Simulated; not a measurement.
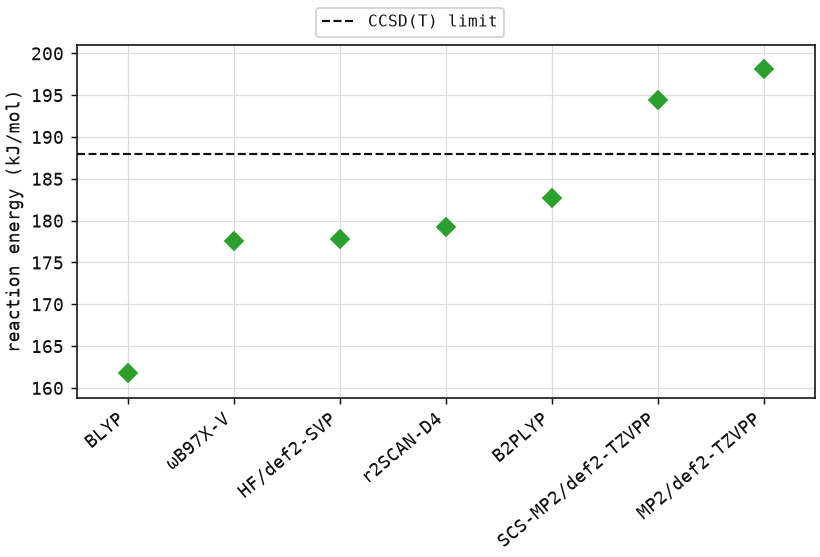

Electronic reaction energy of CH₅ClGeO₂ ([CH3][Ge]([OH])([OH])[Cl]) + Si₃H₈O₂ (O[SiH]([SiH3])O[SiH3]) → GeSiH₅O₂Cl ([OH][Ge]([OH])([SiH3])[Cl]) + CH₈O₂Si₂ (CO[SiH](O)[SiH3]) (SMILES in brackets) at several levels (functionals in def2-TZVPP unless a basis is named), isolated molecules at PBE0-D4 triple-zeta geometries, minima by their frequencies, no zero-point or thermal terms. The line is frozen-core CCSD(T) at the basis limit (MP2 extrapolated from triple and quadruple zeta, plus CCSD(T) less MP2 in a smaller set). B2PLYP holds a correlation term that converges slowly with the basis, so part of the distance to the limit is basis error. No dispersion term is added to BLYP and B2PLYP. The distance of HF/def2-SVP, SCS-MP2/def2-TZVPP and MP2/def2-TZVPP to the limit includes basis error.

### What range do the values span, the line included?

From 161.8 kJ/mol (BLYP) to 198.1 kJ/mol (MP2/def2-TZVPP).

### What do zero-point energy and temperature add?

Zero-point change 1.8 kJ/mol; at 298.15 K and 1 bar the CCSD(T) limit plus thermal terms gives an enthalpy of reaction of 190.0 and a free energy of 192.3 kJ/mol (harmonic PBE0-D4 modes, ideal gas).

Known limits of this run: no scalar relativity up to krypton; outer-core shells are correlated without core-valence functions, which makes the correlated values less sure; one conformer of each flexible molecule.
